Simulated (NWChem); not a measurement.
# CF₂: energy and gradient calculation

CF₂, computed with HF/STO-3G, RHF (NWChem 7.3.0).

The geometry comes from this level: PBE0-D4/def2-TZVP.

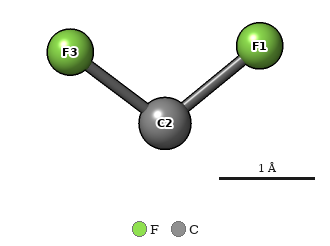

Figure 1. The input geometry (ball-and-stick view, seen at a tilt; atoms are numbered from 1 in the order of the input). Bond lengths as drawn: C–F 1.30 Å.

**The input**
```
start mol
memory stack 880 mb heap 220 mb global 1100 mb

geometry noautosym nocenter noautoz
 F      0.316310     0.971410     0.281600
 C      0.382340    -0.318520     0.175150
 F     -0.698640    -0.652890    -0.456750
end

basis "ao basis" spherical bse
 * library STO-3G
end

scf
 thresh 1e-08
 maxiter 80
end

task scf gradient
```

Machine: 1 thread of Intel Xeon (Granite Rapids), 192 GiB of memory available, shared host.

Launched with:
```bash
nwchem mol.nw > mol.out
```

**Log**
```
Northwest Computational Chemistry Package (NWChem) 7.3.0
             --------------------------------------------------------

           Job information
           ---------------

    nwchem branch   = 7.3.0
    use scalapack   = T
    input           = mol.nw
    prefix          = mol.
    data base       = ./mol.db
    status          = startup
    nproc           =        1

           Memory information
           ------------------

    heap     =     28835834 doubles =      220.0 Mbytes
    stack    =    115343359 doubles =      880.0 Mbytes
    global   =    144179200 doubles =     1100.0 Mbytes (distinct from heap & stack)
    total    =    288358393 doubles =     2200.0 Mbytes
    verify   = yes
    hardfail = no

           Directory information
           ---------------------

  0 permanent = .
  0 scratch   = .

                                NWChem Input Module
                                -------------------

 Scaling coordinates for geometry "geometry" by  1.889725989
 (inverse scale =  0.529177249)

                             Geometry "geometry" -> ""
                             -------------------------

 Output coordinates in angstroms (scale by  1.889725989 to convert to a.u.)

  No.       Tag          Charge          X              Y              Z
 ---- ---------------- ---------- -------------- -------------- --------------
    1 F                    9.0000     0.31631000     0.97141000     0.28160000
    2 C                    6.0000     0.38234000    -0.31852000     0.17515000
    3 F                    9.0000    -0.69864000    -0.65289000    -0.45675000

      Atomic Mass
      -----------

      F                 18.998400
      C                 12.000000

 Effective nuclear repulsion energy (a.u.)      64.9794296280

            Nuclear Dipole moment (a.u.)
            ----------------------------
        X                 Y               Z
 ---------------- ---------------- ----------------
    -2.1673834281     1.8057465656    -0.9929565207

            XYZ format geometry
            -------------------
     3
 geometry
 F                     0.31631000     0.97141000     0.28160000
 C                     0.38234000    -0.31852000     0.17515000
 F                    -0.69864000    -0.65289000    -0.45675000

 ==============================================================================
                                internuclear distances
 ------------------------------------------------------------------------------
       center one      |      center two      | atomic units |  angstroms
 ------------------------------------------------------------------------------
    2 C                |   1 F                |     2.44908  |     1.29600
    3 F                |   2 C                |     2.44909  |     1.29600
 ------------------------------------------------------------------------------
                         number of included internuclear distances:          2
 ==============================================================================

 ==============================================================================
                                 internuclear angles
 ------------------------------------------------------------------------------
        center 1       |       center 2       |       center 3       |  degrees
 ------------------------------------------------------------------------------
    1 F                |   2 C                |   3 F                |   104.73
 ------------------------------------------------------------------------------
                            number of included internuclear angles:          1
 ==============================================================================

 Summary of "ao basis" -> "" (spherical)
 ------------------------------------------------------------------------------
       Tag                 Description            Shells   Functions and Types
 ---------------- ------------------------------  ------  ---------------------
 *                           STO-3G                   on all atoms

                      Basis "ao basis" -> "ao basis" (spherical)
                      -----
  [basis functions not shown]

 Summary of "ao basis" -> "ao basis" (spherical)
 ------------------------------------------------------------------------------
       Tag                 Description            Shells   Functions and Types
 ---------------- ------------------------------  ------  ---------------------
 F                           STO-3G                  3        5   2s1p
 C                           STO-3G                  3        5   2s1p

                                 NWChem SCF Module
                                 -----------------

  ao basis        = "ao basis"
  functions       =    15
  atoms           =     3
  closed shells   =    12
  open shells     =     0
  charge          =   0.00
  wavefunction    = RHF
  input vectors   = atomic
  output vectors  = ./mol.movecs
  use symmetry    = F
  symmetry adapt  = F

 Summary of "ao basis" -> "ao basis" (spherical)
 ------------------------------------------------------------------------------
       Tag                 Description            Shells   Functions and Types
 ---------------- ------------------------------  ------  ---------------------
 F                           STO-3G                  3        5   2s1p
 C                           STO-3G                  3        5   2s1p

 Forming initial guess at       0.0s

      Superposition of Atomic Density Guess
      -------------------------------------

 Sum of atomic energies:        -233.18112585

      Non-variational initial energy
      ------------------------------

 Total energy =    -233.264263
 1-e energy   =    -457.637521
 2-e energy   =     159.393829
 HOMO         =      -0.122119
 LUMO         =       0.210552

 Starting SCF solution at       0.0s

 ----------------------------------------------
         Quadratically convergent ROHF

 Convergence threshold     :          1.000E-08
 Maximum no. of iterations :           80
 Final Fock-matrix accuracy:          1.000E-10
 ----------------------------------------------

              iter       energy          gnorm     gmax       time
             ----- ------------------- --------- --------- --------
                 1     -233.3372303271  7.93D-01  4.33D-01      0.1
                 2     -233.3956390441  1.40D-01  8.63D-02      0.1
                 3     -233.3985711669  1.12D-02  1.01D-02      0.1
                 4     -233.3985945191  3.29D-05  2.04D-05      0.2
                 5     -233.3985945192  1.02D-09  6.36D-10      0.2

       Final RHF  results
       ------------------

         Total SCF energy =   -233.398594519178
      One-electron energy =   -455.856976231385
      Two-electron energy =    157.478952084217
 Nuclear repulsion energy =     64.979429627990

        Time for solution =      0.2s

             Final eigenvalues
             -----------------

              1
    1  -26.0286
    2  -26.0284
    3  -11.1372
    4   -1.6377
    5   -1.5466
    6   -0.8094
    7   -0.6511
    8   -0.6353
    9   -0.6195
   10   -0.5142
   11   -0.5093
   12   -0.3322
   13    0.2505
   14    0.6538
   15    0.7034

                       ROHF Final Molecular Orbital Analysis
                       -------------------------------------

 Vector    3  Occ=2.000000D+00  E=-1.113719D+01
              MO Center=  3.8D-01, -3.2D-01,  1.7D-01, r^2= 2.7D-02
   Bfn.  Coefficient  Atom+Function         Bfn.  Coefficient  Atom+Function
  ----- ------------  ---------------      ----- ------------  ---------------
     6      0.993451  2 C  s

 Vector    4  Occ=2.000000D+00  E=-1.637732D+00
              MO Center= -1.2D-01,  1.0D-01, -5.5D-02, r^2= 1.1D+00
   Bfn.  Coefficient  Atom+Function         Bfn.  Coefficient  Atom+Function
  ----- ------------  ---------------      ----- ------------  ---------------
     2      0.606660  1 F  s                 12      0.606641  3 F  s
     7      0.214825  2 C  s                  1     -0.164933  1 F  s
    11     -0.164927  3 F  s

 Vector    5  Occ=2.000000D+00  E=-1.546640D+00
              MO Center= -1.3D-01,  1.1D-01, -6.0D-02, r^2= 1.3D+00
   Bfn.  Coefficient  Atom+Function         Bfn.  Coefficient  Atom+Function
  ----- ------------  ---------------      ----- ------------  ---------------
     2      0.684369  1 F  s                 12     -0.684387  3 F  s
     1     -0.180311  1 F  s                 11      0.180316  3 F  s

 Vector    6  Occ=2.000000D+00  E=-8.093839D-01
              MO Center= -8.6D-02,  7.2D-02, -3.9D-02, r^2= 1.5D+00
   Bfn.  Coefficient  Atom+Function         Bfn.  Coefficient  Atom+Function
  ----- ------------  ---------------      ----- ------------  ---------------
     7      0.588480  2 C  s                  4     -0.425927  1 F  py
     2     -0.404609  1 F  s                 12     -0.404605  3 F  s
    13      0.341138  3 F  px                15      0.206031  3 F  pz
     6     -0.174419  2 C  s                 14      0.165274  3 F  py

 Vector    7  Occ=2.000000D+00  E=-6.511054D-01
              MO Center= -1.3D-01,  1.0D-01, -5.7D-02, r^2= 1.4D+00
   Bfn.  Coefficient  Atom+Function         Bfn.  Coefficient  Atom+Function
  ----- ------------  ---------------      ----- ------------  ---------------
    13      0.482476  3 F  px                 4      0.479151  1 F  py
     9     -0.314993  2 C  py                 3     -0.281266  1 F  px
    15      0.248130  3 F  pz                 2      0.231700  1 F  s
    12     -0.231704  3 F  s                  8     -0.196837  2 C  px
    14     -0.157078  3 F  py

 Vector    8  Occ=2.000000D+00  E=-6.352918D-01
              MO Center= -1.5D-02,  1.2D-02, -6.9D-03, r^2= 1.4D+00
   Bfn.  Coefficient  Atom+Function         Bfn.  Coefficient  Atom+Function
  ----- ------------  ---------------      ----- ------------  ---------------
    14      0.585304  3 F  py                 3     -0.529799  1 F  px
     5     -0.293232  1 F  pz                 7     -0.270500  2 C  s
     8     -0.227680  2 C  px                 9      0.189697  2 C  py
    13     -0.154671  3 F  px

 Vector    9  Occ=2.000000D+00  E=-6.194783D-01
              MO Center= -8.8D-02,  7.4D-02, -4.1D-02, r^2= 1.3D+00
   Bfn.  Coefficient  Atom+Function         Bfn.  Coefficient  Atom+Function
  ----- ------------  ---------------      ----- ------------  ---------------
     5      0.529173  1 F  pz                15      0.529162  3 F  pz
    10      0.318555  2 C  pz                 3     -0.291216  1 F  px
    13     -0.291210  3 F  px                 8     -0.175308  2 C  px

 Vector   10  Occ=2.000000D+00  E=-5.142437D-01
              MO Center= -1.9D-01,  1.6D-01, -8.8D-02, r^2= 1.4D+00
   Bfn.  Coefficient  Atom+Function         Bfn.  Coefficient  Atom+Function
  ----- ------------  ---------------      ----- ------------  ---------------
     5      0.618204  1 F  pz                15     -0.618214  3 F  pz
     3     -0.340211  1 F  px                13      0.340217  3 F  px

 Vector   11  Occ=2.000000D+00  E=-5.092980D-01
              MO Center= -1.8D-01,  1.5D-01, -8.1D-02, r^2= 1.4D+00
   Bfn.  Coefficient  Atom+Function         Bfn.  Coefficient  Atom+Function
  ----- ------------  ---------------      ----- ------------  ---------------
    14      0.695779  3 F  py                 3      0.544027  1 F  px
     5      0.334372  1 F  pz                 4      0.316019  1 F  py

 Vector   12  Occ=2.000000D+00  E=-3.322456D-01
              MO Center=  4.1D-01, -3.4D-01,  1.9D-01, r^2= 1.1D+00
   Bfn.  Coefficient  Atom+Function         Bfn.  Coefficient  Atom+Function
  ----- ------------  ---------------      ----- ------------  ---------------
     7      0.644148  2 C  s                  8      0.433567  2 C  px
     9     -0.361200  2 C  py                13     -0.335148  3 F  px
     3     -0.310898  1 F  px                 4      0.288509  1 F  py
    14      0.249702  3 F  py                10      0.198619  2 C  pz
    15     -0.156799  3 F  pz

 Vector   13  Occ=0.000000D+00  E= 2.504640D-01
              MO Center=  2.9D-01, -2.4D-01,  1.3D-01, r^2= 9.4D-01
   Bfn.  Coefficient  Atom+Function         Bfn.  Coefficient  Atom+Function
  ----- ------------  ---------------      ----- ------------  ---------------
    10      0.831176  2 C  pz                 8     -0.457414  2 C  px
     5     -0.337786  1 F  pz                15     -0.337784  3 F  pz
     3      0.185891  1 F  px                13      0.185890  3 F  px

 Vector   14  Occ=0.000000D+00  E= 6.538070D-01
              MO Center=  2.9D-01, -2.4D-01,  1.3D-01, r^2= 9.5D-01
   Bfn.  Coefficient  Atom+Function         Bfn.  Coefficient  Atom+Function
  ----- ------------  ---------------      ----- ------------  ---------------
     9      0.881697  2 C  py                 8      0.550960  2 C  px
     4      0.501195  1 F  py                13      0.462400  3 F  px
    10      0.400804  2 C  pz                 2     -0.389910  1 F  s
    12      0.389935  3 F  s                 15      0.252554  3 F  pz
     3     -0.160021  1 F  px

 Vector   15  Occ=0.000000D+00  E= 7.034024D-01
              MO Center=  2.8D-02, -2.3D-02,  1.3D-02, r^2= 8.2D-01
   Bfn.  Coefficient  Atom+Function         Bfn.  Coefficient  Atom+Function
  ----- ------------  ---------------      ----- ------------  ---------------
     7      0.814999  2 C  s                  8     -0.657653  2 C  px
     4      0.587689  1 F  py                 9      0.547926  2 C  py
     2     -0.463181  1 F  s                 12     -0.463154  3 F  s
    13     -0.452376  3 F  px                10     -0.301269  2 C  pz
    14     -0.291648  3 F  py                15     -0.281236  3 F  pz

 center of mass
 --------------
 x =  -0.10112867 y =   0.08425430 z =  -0.04633034

 moments of inertia (a.u.)
 ------------------
         117.674118568178         -46.999880057763         -30.328012436545
         -46.999880057763          66.396834975061         -36.595003160348
         -30.328012436545         -36.595003160348         142.588893601486

  Mulliken analysis of the total density
  --------------------------------------

    Atom       Charge   Shell Charges
 -----------   ------   -------------------------------------------------------
    1 F    9     9.14   2.00  1.94  5.20
    2 C    6     5.72   2.00  1.60  2.13
    3 F    9     9.14   2.00  1.94  5.20

       Multipole analysis of the density wrt the origin
       ------------------------------------------------

     L   x y z        total         open         nuclear
     -   - - -        -----         ----         -------
     0   0 0 0     -0.000000      0.000000     24.000000

     1   1 0 0     -0.204030      0.000000     -2.167383
     1   0 1 0      0.169981      0.000000      1.805747
     1   0 0 1     -0.093466      0.000000     -0.992957

     2   2 0 0    -10.437256      0.000000     22.035081
     2   1 1 0      0.318712      0.000000     21.926043
     2   1 0 1     -0.913328      0.000000     14.553485
     2   0 2 0    -10.767157      0.000000     46.201911
     2   0 1 1     -0.051932      0.000000     17.180663
     2   0 0 2     -9.221896      0.000000      9.910908

                              NWChem Gradients Module
                              -----------------------

  wavefunction    =   RHF

                         RHF ENERGY GRADIENTS

    atom               coordinates                        gradient
                 x          y          z           x          y          z
   1 F       0.597739   1.835699   0.532147    0.006028  -0.035647  -0.000629
   2 C       0.722518  -0.601916   0.330986   -0.037223   0.031013  -0.017052
   3 F      -1.320238  -1.233783  -0.863132    0.031195   0.004634   0.017680

                 ----------------------------------------
                 |  Time  |  1-e(secs)   |  2-e(secs)   |
                 ----------------------------------------
                 |  CPU   |       0.00   |       0.02   |
                 ----------------------------------------
                 |  WALL  |       0.00   |       0.02   |
                 ----------------------------------------

 Task  times  cpu:        0.2s     wall:        0.2s
 Total times  cpu:        0.3s     wall:        0.3s
```

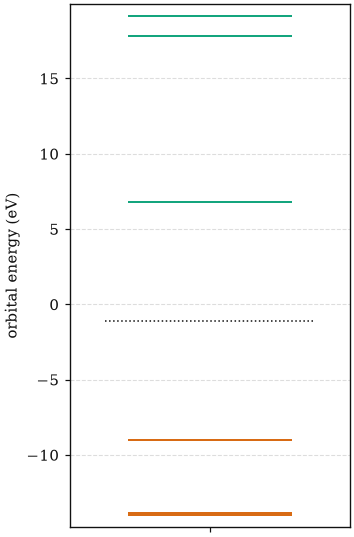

Figure 2. Orbital energies near the frontier; the dotted line parts filled from empty levels, and levels within 0.02 eV of each other stand side by side. Highest filled −9.04 eV, lowest empty 6.82 eV, 15.86 eV apart.

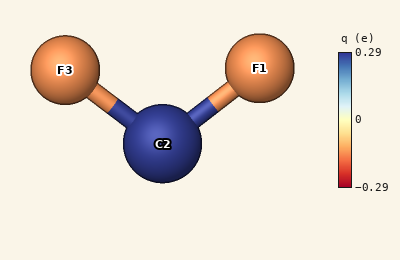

Figure 3. Mulliken charges, as the colour of each atom (ball-and-stick view, seen on its broad side; atoms are numbered from 1 in the order of the input; Mulliken charges depend strongly on the basis). By element: F −0.14 and C +0.28 e.

**Results in brief**

| quantity | value |
| --- | --- |
| outcome | converged |
| total energy | −233.398595 hartree |
| basis functions | 15 |
| largest force | 2.641 eV/Å |
| HOMO | −9.04 eV |
| LUMO | 6.82 eV |
| dipole moment | 0.72 D |
| wall time | 0.87 s |
| peak memory | 0.096 GiB |
